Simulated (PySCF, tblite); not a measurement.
**C₆H₁₃GaN₂: geometry, infrared bands and NMR shifts**

What infrared bands and NMR shifts should C₆H₁₃GaN₂ (`C[N+]1(C)C[C@H](C#N)[CH2][GaH2-]1`) show?

The runs use tblite 0.8.0 and PySCF 2.14.0, with density-fitted response routines of our own; the level of theory stands in each step. All values are computed, except where a source is named. Atoms count from 0, in the outputs and in this text.

## 1. Starting geometry

22 atoms, charge 0, multiplicity 1; geometry from: force field or distance geometry start.

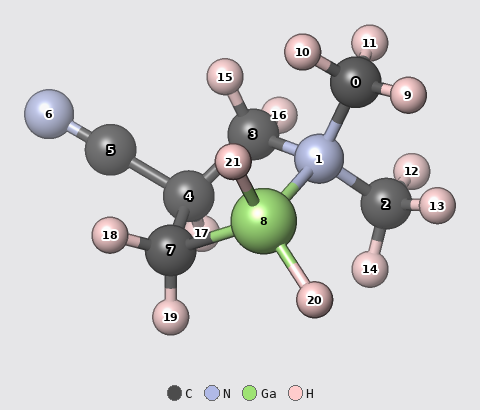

The starting geometry (carbon dark grey, nitrogen light blue, gallium green, hydrogen pink), atoms numbered.

## 2. Optimising the geometry with GFN2-xTB

The job: settings as JSON, then the geometry in Å.

```
{"job": {"kind": "relax", "xc": "GFN2-xTB", "basis": "xTB"}, "charge": 0, "multiplicity": 1}
C      1.780400     0.984600     0.591400
N      0.834600     0.006100     0.017600
C      1.617900    -0.871400    -0.811100
C     -0.187600     0.735100    -0.598300
C     -1.460400     0.045500    -0.720000
C     -2.517700     1.097600    -0.740900
N     -3.352600     1.912400    -0.755700
C     -1.816600    -0.871700     0.380400
Ga    -0.103500    -0.923100     1.412900
H      2.623300     0.503400     1.082500
H      1.149800     1.588900     1.301800
H      2.046200     1.649000    -0.248800
H      2.030100    -0.360000    -1.693400
H      2.490400    -1.189100    -0.205600
H      1.072100    -1.803400    -1.070800
H     -0.339600     1.686100    -0.020800
H      0.165600     1.056800    -1.598400
H     -1.527100    -0.468000    -1.721700
H     -2.634500    -0.462200     1.012000
H     -2.119700    -1.869800     0.004100
H      0.426400    -2.398000     1.646000
H     -0.188000    -0.029400     2.736000
```

Command:

```
> OMP_NUM_THREADS=1 python probes_run.py task.json out
```

This one command runs all jobs of the session in turn.

Log:

```text
step      E/eV     max force
  0    -719.32667    4.266
  1    -719.68771    7.166
  2    -719.58487    7.894
  3    -719.97307    1.504
  4    -720.03769    0.789
  5    -720.12118    1.308
  6    -720.16380    0.745
  7    -720.18634    0.377
  8    -720.20693    0.430
  9    -720.22560    0.477
 10    -720.23921    0.303
 11    -720.24896    0.261
 12    -720.25897    0.311
 13    -720.26908    0.420
 14    -720.27676    0.317
 15    -720.28281    0.242
 16    -720.28911    0.215
 17    -720.29543    0.302
 18    -720.30164    0.274
 19    -720.30860    0.296
 20    -720.31764    0.383
 21    -720.32888    0.411
 22    -720.33997    0.448
 23    -720.34927    0.307
 24    -720.35699    0.219
 25    -720.36327    0.278
 26    -720.36903    0.301
 27    -720.37372    0.251
 28    -720.37731    0.148
 29    -720.38088    0.164
 30    -720.38522    0.186
 31    -720.38975    0.152
 32    -720.39387    0.182
 33    -720.39804    0.200
 34    -720.40264    0.204
 35    -720.40761    0.196
 36    -720.41252    0.151
 37    -720.41631    0.149
 38    -720.41878    0.198
 39    -720.42041    0.138
 40    -720.42256    0.144
 41    -720.42540    0.175
 42    -720.42834    0.121
 43    -720.43050    0.114
 44    -720.43267    0.162
 45    -720.43480    0.202
 46    -720.43703    0.158
 47    -720.43886    0.095
 48    -720.44015    0.069
 49    -720.44102    0.073
 50    -720.44180    0.069
 51    -720.44265    0.078
 52    -720.44348    0.070
 53    -720.44418    0.055
 54    -720.44479    0.055
 55    -720.44545    0.060
 56    -720.44627    0.086
 57    -720.44714    0.081
 58    -720.44783    0.049
 59    -720.44832    0.067
 60    -720.44876    0.062
 61    -720.44930    0.059
 62    -720.44996    0.055
 63    -720.45064    0.050
 64    -720.45123    0.093
 65    -720.45174    0.080
 66    -720.45223    0.065
 67    -720.45274    0.044
 68    -720.45327    0.078
 69    -720.45381    0.137
 70    -720.45434    0.126
 71    -720.45478    0.083
 72    -720.45513    0.043
 73    -720.45546    0.070
 74    -720.45581    0.092
 75    -720.45616    0.089
 76    -720.45645    0.048
 77    -720.45668    0.032
 78    -720.45691    0.059
 79    -720.45716    0.075
 80    -720.45738    0.066
 81    -720.45756    0.034
 82    -720.45774    0.033
 83    -720.45794    0.046
 84    -720.45819    0.066
 85    -720.45843    0.058
 86    -720.45861    0.042
 87    -720.45875    0.024
 88    -720.45890    0.031
 89    -720.45911    0.033
 90    -720.45935    0.033
 91    -720.45958    0.039
 92    -720.45979    0.035
 93    -720.46003    0.033
 94    -720.46032    0.040
 95    -720.46064    0.040
 96    -720.46090    0.031
 97    -720.46111    0.033
 98    -720.46134    0.035
 99    -720.46164    0.038
100    -720.46194    0.036
101    -720.46218    0.031
102    -720.46236    0.030
103    -720.46255    0.031
104    -720.46281    0.039
105    -720.46310    0.059
106    -720.46335    0.033
107    -720.46354    0.079
108    -720.46373    0.027
109    -720.46392    0.033
110    -720.46403    0.042
111    -720.46414    0.023
112    -720.46427    0.024
113    -720.46445    0.039
114    -720.46470    0.052
115    -720.46503    0.051
116    -720.46540    0.043
117    -720.46576    0.045
118    -720.46608    0.052
119    -720.46639    0.052
120    -720.46669    0.048
121    -720.46690    0.040
122    -720.46712    0.041
123    -720.46726    0.040
124    -720.46738    0.033
125    -720.46747    0.022
126    -720.46756    0.020
127    -720.46763    0.027
128    -720.46770    0.026
129    -720.46778    0.025
130    -720.46787    0.023
131    -720.46795    0.021
132    -720.46802    0.024
133    -720.46808    0.022
134    -720.46815    0.018
135    -720.46822    0.019
136    -720.46828    0.016
137    -720.46833    0.014
138    -720.46840    0.015
139    -720.46846    0.014
140    -720.46850    0.015
141    -720.46853    0.015
142    -720.46856    0.013
143    -720.46861    0.017
144    -720.46866    0.028
145    -720.46871    0.020
146    -720.46874    0.011
147    -720.46876    0.010
```

Relaxation path: (not every step is listed) (the energy doesn't fall at every step)

```csv
step,energy from step 0 (eV),largest force (eV/Å)
0,0.0000,4.2664
1,-0.3610,7.1660
2,-0.2582,7.8939
3,-0.6464,1.5044
4,-0.7110,0.7889
5,-0.7945,1.3076
6,-0.8371,0.7447
7,-0.8597,0.3773
8,-0.8803,0.4303
21,-1.0022,0.4109
34,-1.0760,0.2040
47,-1.1122,0.0949
60,-1.1221,0.0620
73,-1.1288,0.0701
86,-1.1319,0.0418
99,-1.1350,0.0381
112,-1.1376,0.0237
125,-1.1408,0.0223
138,-1.1417,0.0145
142,-1.1419,0.0130
143,-1.1419,0.0166
144,-1.1420,0.0285
145,-1.1420,0.0197
146,-1.1421,0.0112
147,-1.1421,0.0103
```

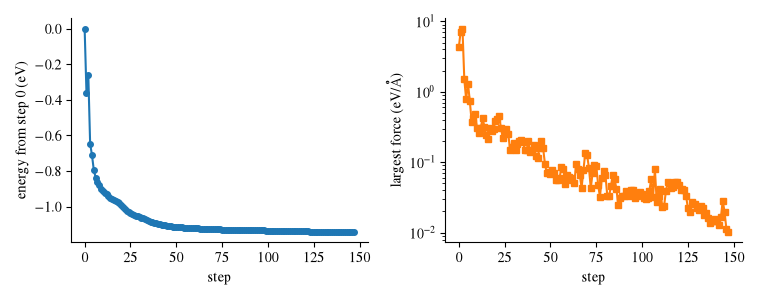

Energy and force, step by step.

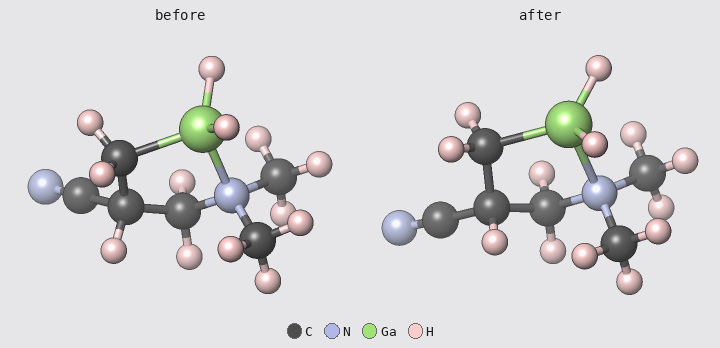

Before and after, at one scale.

Distances of close pairs at the start and the end, largest changes first:

```csv
bond,before (Å),after (Å),change (Å)
N1–Ga8,1.921,2.154,+0.233
C3–C4,1.453,1.536,+0.083
C4–C7,1.476,1.544,+0.068
N1–C3,1.398,1.465,+0.066
C4–C5,1.492,1.443,-0.049
Ga8–H21,1.599,1.556,-0.043
C7–Ga8,2.001,2.037,+0.037
C0–H10,1.126,1.091,-0.035
```

The end geometry stands in the next job.

## 3. Harmonic vibrations with GFN2-xTB

The job: settings as JSON, then the geometry in Å.

```
{"job": {"kind": "ir", "xc": "GFN2-xTB", "basis": "xTB"}, "charge": 0, "multiplicity": 1}
C      1.826454     1.006143     0.687702
N      0.859849     0.099918     0.078399
C      1.529998    -0.742872    -0.904881
C     -0.235335     0.854434    -0.535744
C     -1.462501    -0.048930    -0.726913
C     -2.547755     0.721740    -1.283346
N     -3.427808     1.334013    -1.682553
C     -1.884402    -0.645213     0.633458
Ga    -0.126867    -1.141791     1.536546
H      2.607051     0.418411     1.173054
H      1.328004     1.603868     1.452113
H      2.279938     1.671771    -0.054892
H      1.931339    -0.150381    -1.734842
H      2.344837    -1.278053    -0.415207
H      0.832398    -1.485853    -1.294060
H     -0.518612     1.657624     0.152466
H      0.081664     1.302621    -1.487787
H     -1.228391    -0.854890    -1.433776
H     -2.415166     0.132123     1.202838
H     -2.615729    -1.442736     0.463041
H      0.555020    -2.520779     1.291672
H      0.275602    -0.471785     2.881862
```

Log:

```text
mode    cm-1     km/mol
  1      39.0      4.98
  2     100.7      3.34
  3     121.9      8.43
  4     148.4      0.26
  5     177.3      2.61
  6     200.3     11.87
  7     229.3      0.97
  8     249.2      1.89
  9     285.5      0.24
 10     337.2     28.56
 11     354.2     12.44
 12     397.1      0.97
 13     431.0     42.95
 14     449.0     10.41
 15     486.0     10.18
 16     492.0     19.06
 17     543.1     31.54
 18     581.5    244.13
 19     594.8     86.03
 20     659.3    123.47
 21     736.0    401.16
 22     873.1      2.40
 23     897.1     29.01
 24     956.9      6.09
 25    1020.3     10.73
 26    1030.5      6.81
 27    1038.3     22.21
 28    1066.9     13.29
 29    1078.1     10.85
 30    1092.7      3.28
 31    1159.2     22.57
 32    1181.7     11.56
 33    1191.8      4.02
 34    1244.6      4.51
 35    1255.0      1.57
 36    1259.6      7.31
 37    1279.1     12.98
 38    1345.9      4.65
 39    1408.3      4.06
 40    1423.2      2.11
 41    1455.9      0.91
 42    1463.1      3.14
 43    1466.9      0.44
 44    1473.8      8.91
 45    1474.1      6.89
 46    1483.5     15.74
 47    1651.8    174.96
 48    1708.1    627.59
 49    2399.5    254.46
 50    2876.0     33.54
 51    2892.9     42.54
 52    2902.6     27.13
 53    2931.4     16.71
 54    2932.5     27.18
 55    2938.3     75.94
 56    2947.9     27.41
 57    2990.5     11.89
 58    2993.7     13.52
 59    2997.0     14.02
 60    2999.8     20.84
```

The strongest bands and the atoms that carry them (share of the mass-weighted mode):

```csv
cm⁻¹,km/mol,atoms
582,244.1,"H20 44 %, H21 41 %"
595,86.0,"C7 41 %, C5 25 %"
659,123.5,"C7 26 %, H19 25 %, H18 22 %"
736,401.2,"H21 49 %, H20 48 %"
1652,175.0,"H20 57 %, H21 42 %"
1708,627.6,"H21 57 %, H20 41 %"
2400,254.5,"C5 60 %, N6 40 %"
2938,75.9,H11 82 %
```

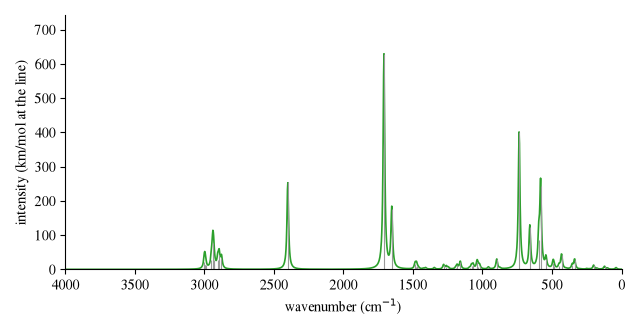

The infrared spectrum from these modes, unscaled. Lines are broadened to a width of 14 cm⁻¹ (Lorentzian).

## 4. Nuclear shieldings: PBE0/pcSseg-1

Settings changed since step 3:

```diff
@@ -1,2 +1,2 @@
-{"job": {"kind": "ir", "xc": "GFN2-xTB", "basis": "xTB"}, "charge": 0, "multiplicity": 1}
+{"job": {"kind": "nmr", "xc": "PBE0", "basis": "pcSseg-1"}, "charge": 0, "multiplicity": 1}
 C      1.826454     1.006143     0.687702
```

With the program's defaults for keys left out, this is: GIAO PBE0/pcSseg-1 NMR shielding, non-relativistic, gas phase.

Log:

```text
coarse grid: 80872 points
cycle   1  E = -2269.7734552048  dE =  4.822e-01  |g| = 1.022e+00  |ddm| = 4.259e+00
cycle   2  E = -2269.6269402662  dE =  1.465e-01  |g| = 1.344e+00  |ddm| = 1.499e+00
cycle   3  E = -2269.8600991467  dE = -2.332e-01  |g| = 3.574e-01  |ddm| = 1.095e+00
cycle   4  E = -2269.8856622509  dE = -2.556e-02  |g| = 9.714e-02  |ddm| = 2.902e-01
cycle   5  E = -2269.8872742067  dE = -1.612e-03  |g| = 1.366e-02  |ddm| = 8.267e-02
cycle   6  E = -2269.8873156927  dE = -4.149e-05  |g| = 4.321e-03  |ddm| = 1.647e-02
cycle   7  E = -2269.8873195790  dE = -3.886e-06  |g| = 1.645e-03  |ddm| = 5.194e-03
final grid: 172360 points
cycle   8  E = -2269.8872782861  dE =  5.434e-07  |g| = 2.511e-03  |ddm| = 4.163e-03
cycle   9  E = -2269.8872763956  dE =  1.890e-06  |g| = 3.950e-03  |ddm| = 4.899e-03
cycle  10  E = -2269.8872795665  dE = -3.171e-06  |g| = 2.060e-04  |ddm| = 3.021e-03
cycle  11  E = -2269.8872795746  dE = -8.138e-09  |g| = 8.866e-05  |ddm| = 2.131e-04
cycle  12  E = -2269.8872795763  dE = -1.631e-09  |g| = 1.074e-05  |ddm| = 7.016e-05
cycle  13  E = -2269.8872795763  dE = -1.728e-11  |g| = 4.684e-06  |ddm| = 1.051e-05
converged SCF energy = -2269.8872795763

GIAO shielding tensors (ppm)
atom      isotropic    diamagn.    paramagn.     s11        s22        s33       span
  0 C      135.174     246.654    -111.480    106.532    117.773    181.217     74.684
  1 N      217.770     321.541    -103.771    201.538    209.417    242.354     40.816
  2 C      138.206     248.653    -110.447    105.270    129.721    179.627     74.357
  3 C      118.408     249.483    -131.075     88.643    112.454    154.128     65.485
  4 C      158.103     248.186     -90.083    136.414    165.233    172.661     36.247
  5 C       60.288     259.293    -199.005    -63.505    -53.080    297.450    360.955
  6 N      -30.217     340.483    -370.700   -200.950   -170.467    280.766    481.715
  7 C      167.912     251.037     -83.125    148.705    159.374    195.659     46.954
  8 Ga    1398.383    2637.989   -1239.607   1352.558   1379.076   1463.514    110.956
  9 H       28.891      29.861      -0.971     24.302     26.312     36.058     11.756
 10 H       28.899      30.441      -1.542     24.241     26.976     35.479     11.238
 11 H       29.335      29.727      -0.393     25.394     26.337     36.273     10.879
 12 H       29.882      30.623      -0.741     25.987     26.747     36.911     10.924
 13 H       29.086      30.579      -1.493     24.578     26.827     35.855     11.277
 14 H       28.883      31.330      -2.447     24.250     27.517     34.882     10.631
 15 H       29.185      33.384      -4.199     24.807     29.051     33.698      8.891
 16 H       29.191      32.858      -3.666     24.690     29.155     33.729      9.039
 17 H       29.036      30.708      -1.672     24.650     28.938     33.519      8.868
 18 H       30.459      31.272      -0.812     26.230     28.579     36.569     10.339
 19 H       30.253      29.947       0.306     25.658     27.493     37.607     11.949
 20 H       27.110      29.827      -2.717     20.396     23.655     37.280     16.884
 21 H       27.043      29.868      -2.825     20.321     23.282     37.526     17.204
```

Wall time 1.9 min (1 thread of Arm Neoverse N1, shared host); peak memory 1.1 GiB.

The references, computed at this level on geometries of the same kind, shield at (ppm): ¹H TMS 31.72, ¹³C TMS 186.9, ¹⁵N NH3 267.7. Their shielding less the atom's gives the shift. The references are single molecules in the gas phase, so shifts against H2O, NH3, PH3, H3PO4 or CFCl3 are not on the usual liquid scales and can be off by tens of ppm. Atoms listed in one row are averaged.

```csv
atoms,environment,σ (ppm),δ (ppm)
C5,nitrile carbon,60.3,126.6
C3,sp3 CH2 bonded to N,118.4,68.5
C0,methyl carbon bonded to N,135.2,51.8
C2,methyl carbon bonded to N,138.2,48.7
C4,sp3 CH α to a nitrile,158.1,28.8
C7,sp3 CH2 bonded to Ga,167.9,19.0
H21,"hydrogen on a Ga bonded to C, N, in a 5-membered ring",27.04,4.67
H20,"hydrogen on a Ga bonded to C, N, in a 5-membered ring",27.11,4.61
H17,hydrogen on an sp3 CH α to a nitrile,29.04,2.68
"H9, H10, H11",hydrogen on a methyl carbon bonded to N,29.04,2.68
H15,hydrogen on an sp3 CH2 bonded to N,29.19,2.53
H16,hydrogen on an sp3 CH2 bonded to N,29.19,2.53
"H12, H13, H14",hydrogen on a methyl carbon bonded to N,29.28,2.43
H19,hydrogen on an sp3 CH2 bonded to Ga,30.25,1.46
H18,hydrogen on an sp3 CH2 bonded to Ga,30.46,1.26
N6,nitrile nitrogen,-30.2,297.9
N1,donor nitrogen of a Lewis adduct,217.8,50.0
Ga8,"Ga bonded to C, N, 2 H, in a 5-membered ring",1398,–
```

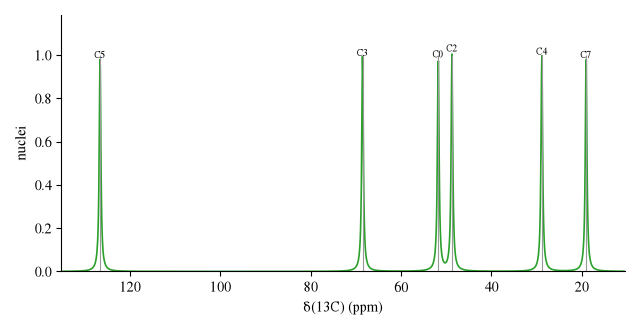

¹³C lines at the computed shifts, without couplings. Lines are broadened to a width of 0.43 ppm (Lorentzian).

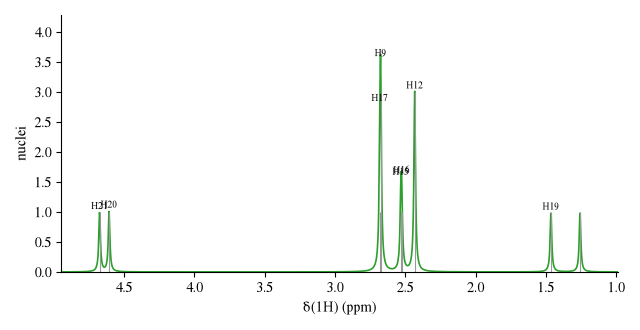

¹H lines at the computed shifts, without couplings. Lines are broadened to a width of 0.01 ppm (Lorentzian).

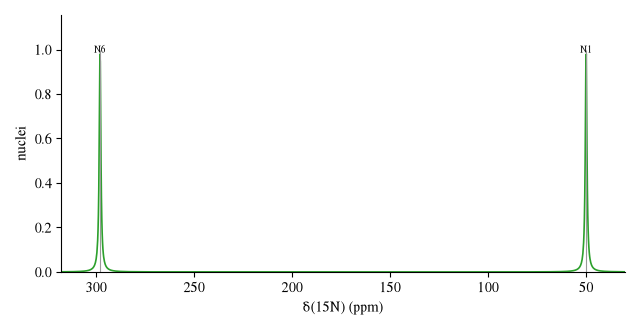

¹⁵N lines at the computed shifts, without couplings. Lines are broadened to a width of 0.99 ppm (Lorentzian).

Charges from the same density, by scheme (e):

```csv
atoms,Mulliken,IAO,Hirshfeld,ESP fit
C0,-0.08,-0.30,-0.05,-0.43
N1,-0.78,-0.16,-0.02,0.11
C2,-0.09,-0.30,-0.06,-0.43
C3,0.06,-0.15,-0.01,-0.39
C4,-0.34,-0.14,-0.01,0.05
C5,0.14,0.14,0.08,0.35
N6,-0.25,-0.26,-0.24,-0.48
C7,-0.52,-0.54,-0.19,-0.54
Ga8,0.57,0.38,0.29,0.57
```

Mulliken charges:

C0 -0.08; N1 -0.78; C2 -0.09; C3 0.06; C4 -0.34; C5 0.14; N6 -0.25; C7 -0.52; Ga8 0.57; H9 0.14; H10 0.15; H11 0.12; H12 0.12; H13 0.15; H14 0.15; H15 0.15; H16 0.14; H17 0.17; H18 0.14; H19 0.14; H20 -0.14; H21 -0.14

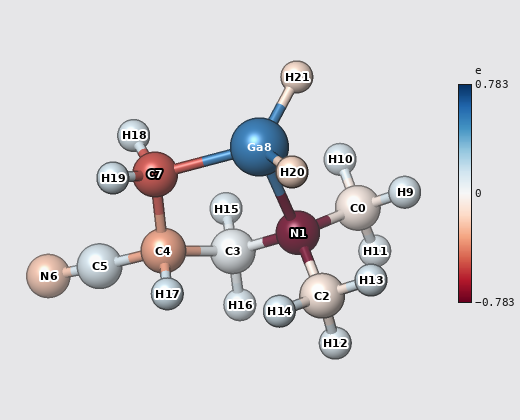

Mulliken charges, as colours on the atoms.

Mayer bond orders: C0–N1 0.92, N1–C2 0.92, N1–C3 0.89, C3–C4 0.98, C4–C5 1.00, C5–N6 3.08, C4–C7 0.98, C7–Ga8 0.76, Ga8–N1 0.27.

Ring of atoms N1, C3, C4, C7, Ga8: NICS(0) -5.7, NICS(1) -3.5, NICS(1)zz 0.0 ppm (means of both faces).

## 5. Outcome

```
                                                              quantity                                                     value
                             strongest single infrared mode (GFN2-xTB)                                     1708 cm⁻¹, 628 km/mol
                                          zero-point energy (GFN2-xTB)                                            109.2 kcal/mol
                                ¹³C shifts against TMS (PBE0/pcSseg-1)                   126.6, 68.5, 51.8, 48.7, 28.8, 19.0 ppm
¹H shifts against TMS (PBE0/pcSseg-1, means over atoms taken as alike)  4.67, 4.61, 2.68, 2.68, 2.53, 2.53, 2.43, 1.46, 1.26 ppm
                                ¹⁵N shifts against NH3 (PBE0/pcSseg-1)                                           297.9, 50.0 ppm
                                      shieldings of Ga (PBE0/pcSseg-1)                                            Ga8 1398.4 ppm
```

**Reading.** The optimisation took 147 steps and gained 1.142 eV; among the close pairs (by a distance rule), N1–Ga8 changed most, from 1.921 to 2.154 Å. All 60 modes are real, so the xTB geometry is a minimum. The strongest single mode, at 1708 cm⁻¹, moves mainly H21 and H20. GFN2-xTB is a fitted tight-binding method: band positions and strengths are rough. Its intensities can rank the bands wrongly. At PBE0/pcSseg-1: Shielding is most anisotropic at N6 (span 482 ppm, paramagnetic term -371 ppm). Spin-orbit coupling is left out, which matters for shieldings and couplings at and beside the heavy atoms.
